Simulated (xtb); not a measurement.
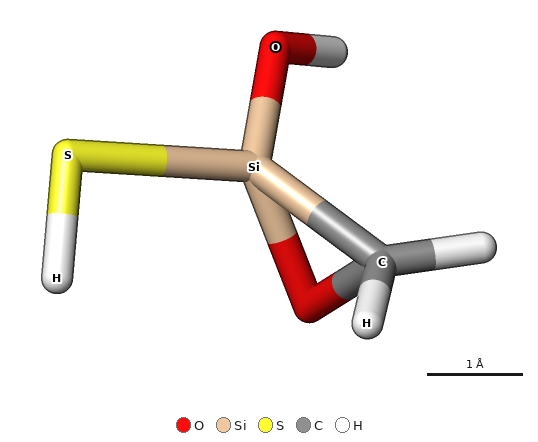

Fig. 1: The input geometry (stick view, seen at an oblique angle). Bond lengths as drawn: C–H 1.08 Å, C–O 1.49 Å, C–Si 1.84 Å, H–O 0.96 Å, H–S 1.33 Å, O–Si 1.61 to 1.64 Å and S–Si 2.12 Å.

**Run report: CH₄O₂SSi, frequency calculation**

- system: CH₄O₂SSi
- method: GFN2-xTB (xtb 6.7.1)

The geometry was optimised with GFN2-xTB.

Input (input.xyz):
```
9
start
O     -0.696680     0.294926     1.870971
Si    -0.127151    -0.208647     0.451758
S      0.240685    -2.290510     0.601899
C      0.626822     0.873867    -0.830184
O     -0.770056     0.371073    -0.944756
H     -1.296661     1.036364     1.924422
H      0.141180    -2.525550    -0.699494
H      1.240746     0.498369    -1.635250
H      0.641104     1.950106    -0.739365
```

File xtb.inp:
```
$symmetry
   desy=0.01
$end
```

Run on 1 thread of Intel Xeon @ 2.50GHz (Skylake/Cascade Lake), 189 GiB of memory available, shared host.

Launched with:
```bash
xtb input.xyz --hess -I xtb.inp --gfn 2 --parallel 1 > input.out
```

Log:
```
* xtb version 6.7.1
   ID    Z sym.   atoms
    1    8 O      1, 5
    2   14 Si     2
    3   16 S      3
    4    6 C      4
    5    1 H      6-9

           -------------------------------------------------
          |                Calculation Setup                |
           -------------------------------------------------

          program call               : xtb input.xyz --hess -I xtb.inp --gfn 2 --parallel 1
          coordinate file            : input.xyz
          omp threads                :                     1

           -------------------------------------------------
          |                 G F N 2 - x T B                 |
           -------------------------------------------------

      * Hamiltonian:
        H0-scaling (s, p, d)           1.850000    2.230000    2.230000
        zeta-weighting                 0.500000
      * Dispersion:
        s8                             2.700000
        a1                             0.520000
        a2                             5.000000
        s9                             5.000000
      * Repulsion:
        kExp                           1.500000    1.000000
        rExp                           1.000000
      * Coulomb:
        alpha                          2.000000
        third order                    shell-resolved
        anisotropic                    true
        a3                             3.000000
        a5                             4.000000
        cn-shift                       1.200000
        cn-exp                         4.000000
        max-rad                        5.000000

          ...................................................
          :                      SETUP                      :
          :.................................................:
          :  # basis functions                  36          :
          :  # atomic orbitals                  34          :
          :  # shells                           16          :
          :  # electrons                        30          :
          :  max. iterations                   250          :
          :  Hamiltonian                  GFN2-xTB          :
          :  restarted?                      false          :
          :  GBSA solvation                  false          :
          :  PC potential                    false          :
          :  electronic temp.          300.0000000     K    :
          :  accuracy                    1.0000000          :
          :  -> integral cutoff          0.2500000E+02      :
          :  -> integral neglect         0.1000000E-07      :
          :  -> SCF convergence          0.1000000E-05 Eh   :
          :  -> wf. convergence          0.1000000E-03 e    :
          :  Broyden damping             0.4000000          :
          :  net charge                          0          :
          :  unpaired electrons                  0          :
          ...................................................

 iter      E             dE          RMSdq      gap      omega  full diag
   1    -17.3644247 -0.173644E+02  0.750E+00    5.25       0.0  T
   2    -17.4270198 -0.625951E-01  0.362E+00    4.53       1.0  T
   3    -17.4197012  0.731856E-02  0.257E+00    5.05       1.0  T
   4    -17.4489602 -0.292590E-01  0.847E-01    4.65       1.0  T
   5    -17.4508792 -0.191894E-02  0.409E-01    4.72       1.0  T
   6    -17.4509309 -0.517765E-04  0.139E-01    4.71       1.0  T
   7    -17.4509403 -0.931790E-05  0.580E-02    4.71       1.0  T
   8    -17.4509395  0.808756E-06  0.308E-02    4.71       1.1  T
   9    -17.4509420 -0.250164E-05  0.133E-02    4.71       2.5  T
  10    -17.4509429 -0.931947E-06  0.344E-03    4.71       9.7  T
  11    -17.4509429 -0.398033E-07  0.128E-03    4.71      26.0  T
  12    -17.4509429 -0.285393E-08  0.468E-04    4.71      71.2  T
  13    -17.4509429 -0.973618E-09  0.126E-04    4.71     264.1  T

   *** convergence criteria satisfied after 13 iterations ***

         #    Occupation            Energy/Eh            Energy/eV
      -------------------------------------------------------------
         1        2.0000           -0.8184167             -22.2703
       ...           ...                  ...                  ...
         9        2.0000           -0.5135402             -13.9741
        10        2.0000           -0.5085314             -13.8378
        11        2.0000           -0.4999606             -13.6046
        12        2.0000           -0.4572221             -12.4416
        13        2.0000           -0.4364231             -11.8757
        14        2.0000           -0.4066739             -11.0662
        15        2.0000           -0.3873166             -10.5394 (HOMO)
        16                         -0.2141812              -5.8282 (LUMO)
        17                         -0.1877535              -5.1090
        18                         -0.1490317              -4.0554
        19                         -0.1139199              -3.0999
        20                         -0.0799670              -2.1760
       ...                                ...                  ...
        34                          0.8818677              23.9968
      -------------------------------------------------------------
                  HL-Gap            0.1731354 Eh            4.7113 eV
             Fermi-level           -0.3007489 Eh           -8.1838 eV

 SCC (total)                   0 d,  0 h,  0 min,  0.021 sec
 SCC setup                      ...        0 min,  0.000 sec (  1.006%)
 Dispersion                     ...        0 min,  0.000 sec (  0.587%)
 classical contributions        ...        0 min,  0.000 sec (  0.152%)
 integral evaluation            ...        0 min,  0.003 sec ( 13.973%)
 iterations                     ...        0 min,  0.012 sec ( 57.273%)
 molecular gradient             ...        0 min,  0.005 sec ( 25.364%)
 printout                       ...        0 min,  0.000 sec (  1.443%)

         :::::::::::::::::::::::::::::::::::::::::::::::::::::
         ::                     SUMMARY                     ::
         :::::::::::::::::::::::::::::::::::::::::::::::::::::
         :: total energy             -17.328594860487 Eh    ::
         :: gradient norm              0.000049637969 Eh/a0 ::
         :: HOMO-LUMO gap              4.711255348723 eV    ::
         ::.................................................::
         :: SCC energy               -17.450937092646 Eh    ::
         :: -> isotropic ES            0.068681340588 Eh    ::
         :: -> anisotropic ES         -0.002147783197 Eh    ::
         :: -> anisotropic XC          0.001727606205 Eh    ::
         :: -> dispersion             -0.005709754590 Eh    ::
         :: repulsion energy           0.122342232159 Eh    ::
         :: add. restraining           0.000000000000 Eh    ::
         :: total charge              -0.000000000000 e     ::
         :::::::::::::::::::::::::::::::::::::::::::::::::::::

           -------------------------------------------------
          |                Numerical Hessian                |
           -------------------------------------------------
step length          :   0.00500
SCC accuracy         :   0.30000
Hessian scale factor :   1.00000
frozen atoms in %    :   0.00000    0
RMS gradient         :   0.00005
estimated CPU  time      0.01 min

writing file <hessian>.

 projected vibrational frequencies (cm⁻¹)
eigval :       -0.00    -0.00    -0.00     0.00     0.00     0.00
eigval :      122.71   142.66   162.79   200.42   218.31   257.74
eigval :      496.61   705.79   728.04   737.61   760.04   808.64
eigval :      939.12  1053.63  1068.46  1117.27  1437.03  2457.49
eigval :     3048.29  3065.75  3633.03
           -------------------------------------------------
          |                Property Printout                |
           -------------------------------------------------

    * Orbital Energies and Occupations

         #    Occupation            Energy/Eh            Energy/eV
      -------------------------------------------------------------
         1        2.0000           -0.8184169             -22.2703
       ...           ...                  ...                  ...
         3        2.0000           -0.7003330             -19.0570
         4        2.0000           -0.6378316             -17.3563
         5        2.0000           -0.6013678             -16.3641
         6        2.0000           -0.5771958             -15.7063
         7        2.0000           -0.5330141             -14.5041
         8        2.0000           -0.5236885             -14.2503
         9        2.0000           -0.5135405             -13.9741
        10        2.0000           -0.5085318             -13.8379
        11        2.0000           -0.4999605             -13.6046
        12        2.0000           -0.4572222             -12.4417
        13        2.0000           -0.4364235             -11.8757
        14        2.0000           -0.4066741             -11.0662
        15        2.0000           -0.3873168             -10.5394 (HOMO)
        16                         -0.2141814              -5.8282 (LUMO)
        17                         -0.1877536              -5.1090
        18                         -0.1490317              -4.0554
        19                         -0.1139200              -3.0999
        20                         -0.0799673              -2.1760
        21                         -0.0250947              -0.6829
        22                         -0.0153754              -0.4184
        23                         -0.0065931              -0.1794
        24                          0.0048036               0.1307
        25                          0.0378408               1.0297
        26                          0.0600670               1.6345
       ...                                ...                  ...
        34                          0.8818674              23.9968
      -------------------------------------------------------------
                  HL-Gap            0.1731355 Eh            4.7113 eV
             Fermi-level           -0.3007491 Eh           -8.1838 eV

     #   Z          covCN         q      C6AA      α(0)
     1   8 O        1.576    -0.435    21.590     6.270
     2  14 Si       3.303     0.615   116.138    21.852
     3  16 S        1.800    -0.297   153.918    20.882
     4   6 C        3.570    -0.046    22.233     6.861
     5   8 O        1.606    -0.415    21.172     6.210
     6   1 H        0.810     0.328     0.642     1.258
     7   1 H        0.923     0.174     1.240     1.741
     8   1 H        0.926     0.040     2.442     2.444
     9   1 H        0.926     0.036     2.504     2.474

 Mol. C6AA /au·bohr⁶  :       1743.085132
 Mol. C8AA /au·bohr⁸  :      67426.394541
 Mol. α(0) /au        :         69.992411

Wiberg/Mayer (AO) data.
largest (>0.10) Wiberg bond orders for each atom

 ---------------------------------------------------------------------------
     #   Z sym  total        # sym  WBO       # sym  WBO       # sym  WBO
 ---------------------------------------------------------------------------
     1   8 O    2.226 --     2 Si   1.197     6 H    0.872
     2  14 Si   4.113 --     1 O    1.197     5 O    1.084     3 S    0.972
                             4 C    0.834
     3  16 S    2.116 --     2 Si   0.972     7 H    0.953
     4   6 C    3.866 --     8 H    0.991     9 H    0.990     5 O    0.930
                             2 Si   0.834
     5   8 O    2.135 --     2 Si   1.084     4 C    0.930
     6   1 H    0.893 --     1 O    0.872
     7   1 H    0.970 --     3 S    0.953
     8   1 H    0.998 --     4 C    0.991
     9   1 H    0.999 --     4 C    0.990
 ---------------------------------------------------------------------------

Topologies differ in total number of bonds
Writing topology from bond orders to xtbtopo.mol

molecular dipole:
                 x           y           z       tot (Debye)
 q only:        0.222       0.417       0.248
   full:       -0.001       0.842       0.007       2.140
Molecule has no symmetry elements
It seems to be the C1 point group
molecular quadrupole (traceless):
                xx          xy          yy          xz          yz          zz
 q only:        1.485      -0.372       0.400      -3.878       6.252      -1.885
  q+dip:        1.842      -0.329      -1.122      -5.300       8.094      -0.720
   full:        1.603      -0.398      -0.701      -5.163       8.287      -0.901

           -------------------------------------------------
          |               Frequency Printout                |
           -------------------------------------------------
 projected vibrational frequencies (cm⁻¹)
eigval :       -0.00    -0.00    -0.00     0.00     0.00     0.00
eigval :      122.71   142.66   162.79   200.42   218.31   257.74
eigval :      496.61   705.79   728.04   737.61   760.04   808.64
eigval :      939.12  1053.63  1068.46  1117.27  1437.03  2457.49
eigval :     3048.29  3065.75  3633.03
 reduced masses (amu)
   1: 16.26   2: 19.34   3: 28.39   4: 20.06   5: 26.85   6: 15.20   7:  7.85   8: 12.34
   9: 13.41  10: 13.47  11: 17.51  12: 12.98  13: 24.56  14:  8.53  15: 10.16  16:  3.74
  17: 13.18  18:  6.90  19: 17.74  20: 10.14  21:  2.96  22: 12.98  23:  2.59  24:  1.95
  25:  1.47  26:  2.11  27:  1.89
 IR intensities (km·mol⁻¹)
   1:  0.30   2:  0.20   3:  0.51   4:  0.06   5:  0.22   6:  0.54   7: 29.05   8:  9.41
   9: 11.33  10: 64.37  11: 13.83  12:143.47  13: 21.41  14: 14.18  15: 61.74  16: 15.42
  17:137.43  18:207.26  19:161.24  20:125.84  21: 12.32  22: 92.56  23:  5.75  24: 89.30
  25: 21.14  26: 30.56  27: 42.37
 Raman intensities (Ä⁴*amu⁻¹)
   1:  0.00   2:  0.00   3:  0.00   4:  0.00   5:  0.00   6:  0.00   7:  0.00   8:  0.00
   9:  0.00  10:  0.00  11:  0.00  12:  0.00  13:  0.00  14:  0.00  15:  0.00  16:  0.00
  17:  0.00  18:  0.00  19:  0.00  20:  0.00  21:  0.00  22:  0.00  23:  0.00  24:  0.00
  25:  0.00  26:  0.00  27:  0.00
 output can be read by thermo (or use thermo option).
 writing <g98.out> molden fake output.
 recommended (thermochemical) frequency scaling factor: 1.0
           -------------------------------------------------
          |             Thermodynamic Functions             |
           -------------------------------------------------

c1  symmetry found (for desy threshold:  0.10E-01) used in thermo

          ...................................................
          :                      SETUP                      :
          :.................................................:
          :  # frequencies                          21      :
          :  # imaginary freq.                       0      :
          :  linear?                             false      :
          :  only rotor calc.                    false      :
          :  symmetry                               c1      :
          :  rotational number                       1      :
          :  scaling factor                  1.0000000      :
          :  rotor cutoff                   50.0000000 cm⁻¹ :
          :  imag. cutoff                  -20.0000000 cm⁻¹ :
          :.................................................:

    mode    ω/cm⁻¹     T·S(HO)/kcal·mol⁻¹    T·S(FR)/kcal·mol⁻¹   T·S(vib)
   ------------------------------------------------------------------------
       1    122.71    -0.91152 ( 97.32%)    -0.79037 (  2.68%)    -0.90827
       2    142.66    -0.82526 ( 98.51%)    -0.74578 (  1.49%)    -0.82408
       3    162.79    -0.75048 ( 99.12%)    -0.70669 (  0.88%)    -0.75009
       4    200.42    -0.63482 ( 99.61%)    -0.64511 (  0.39%)    -0.63486
       5    218.31    -0.58826 ( 99.73%)    -0.61980 (  0.27%)    -0.58835
       6    257.74    -0.50000 ( 99.86%)    -0.57063 (  0.14%)    -0.50010
   ------------------------------------------------------------------------

   temp. (K)  partition function   enthalpy   heat capacity  entropy
                                   cal/mol     cal/K/mol   cal/K/mol   J/K/mol
 298.15  VIB   37.4                 2746.311     17.485     16.394
         ROT  0.177E+06              888.752      2.981     26.998
         INT  0.663E+07             3635.063     20.466     43.392
         TR   0.109E+28             1481.254      4.968     39.935
         TOT                        5116.3170    25.4339    83.3262   348.6369

       T/K    H(0)-H(T)+PV         H(T)/Eh          T*S/Eh         G(T)/Eh
   ------------------------------------------------------------------------
    298.15    0.815337E-02    0.609190E-01    0.395910E-01    0.213280E-01
   ------------------------------------------------------------------------

         :::::::::::::::::::::::::::::::::::::::::::::::::::::
         ::                  THERMODYNAMIC                  ::
         :::::::::::::::::::::::::::::::::::::::::::::::::::::
         :: total free energy         -17.307266839824 Eh   ::
         ::.................................................::
         :: total energy              -17.328594860492 Eh   ::
         :: zero point energy           0.052765620326 Eh   ::
         :: G(RRHO) w/o ZPVE           -0.031437599658 Eh   ::
         :: G(RRHO) contrib.            0.021328020668 Eh   ::
         :::::::::::::::::::::::::::::::::::::::::::::::::::::

           -------------------------------------------------
          | TOTAL ENERGY              -17.328594860492 Eh   |
          | TOTAL ENTHALPY            -17.267675870071 Eh   |
          | TOTAL FREE ENERGY         -17.307266839824 Eh   |
          | GRADIENT NORM               0.000049602074 Eh/α |
          | HOMO-LUMO GAP               4.711255617149 eV   |
           -------------------------------------------------

------------------------------------------------------------------------
------------------------------------------------------------------------
 total:
 *  cpu-time:     0 d,  0 h,  0 min,  0.866 sec
 * ratio c/w:     0.995 speedup
 SCF:
 *  cpu-time:     0 d,  0 h,  0 min,  0.021 sec
 * ratio c/w:     1.000 speedup
 analytical hessian:
 *  cpu-time:     0 d,  0 h,  0 min,  0.813 sec
 * ratio c/w:     0.995 speedup
```

File vibspectrum:
```
$vibrational spectrum
#  mode     symmetry     wave number   IR intensity    selection rules
#                         cm**(-1)      (km*mol⁻¹)        IR
     1                      -0.00         0.00000          -
     2                      -0.00         0.00000          -
     3                      -0.00         0.00000          -
     4                       0.00         0.00000          -
     5                       0.00         0.00000          -
     6                       0.00         0.00000          -
     7        a            122.71        29.04515         YES
     8        a            142.66         9.40844         YES
     9        a            162.79        11.32904         YES
    10        a            200.42        64.37345         YES
    11        a            218.31        13.83399         YES
    12        a            257.74       143.46529         YES
    13        a            496.61        21.40975         YES
    14        a            705.79        14.17980         YES
    15        a            728.04        61.73720         YES
    16        a            737.61        15.42080         YES
    17        a            760.04       137.42928         YES
    18        a            808.64       207.26419         YES
    19        a            939.12       161.23760         YES
    20        a           1053.63       125.84314         YES
    21        a           1068.46        12.32188         YES
    22        a           1117.27        92.55846         YES
    23        a           1437.03         5.74693         YES
    24        a           2457.49        89.30140         YES
    25        a           3048.29        21.13804         YES
    26        a           3065.75        30.55787         YES
    27        a           3633.03        42.37134         YES
$end
```

Standard error:
```
normal termination of xtb
```

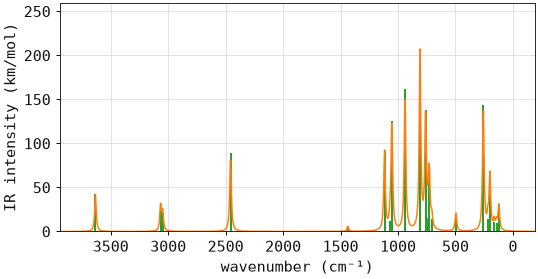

Fig. 2: Harmonic infrared spectrum, unscaled: sticks (degenerate modes added up, dark ones marked on the axis) with a Lorentzian envelope of 16 cm⁻¹ full width, scaled to the tallest stick. 21 modes from 123 to 3633 cm⁻¹, none imaginary. The strongest line is at 809 cm⁻¹ (207 km/mol).

Key numbers:

```tsv
quantity	value
outcome	converged
electrons treated	30
total energy	−17.328595 hartree
dispersion energy	−0.005710 hartree
basis functions	36
HOMO	−10.54 eV
LUMO	−5.83 eV
zero-point energy	0.052766 hartree
dipole moment	2.14 D
wavenumbers, lowest and highest	123 and 3633 cm⁻¹
wall time	0.97 s
peak memory	0.072 GiB
```

Notes:

Settings chosen away from the usual ones: method = gfn2-xtb; task = frequencies; x = {"symmetry_threshold": 0.01}; geo = {"prev": "A"}.
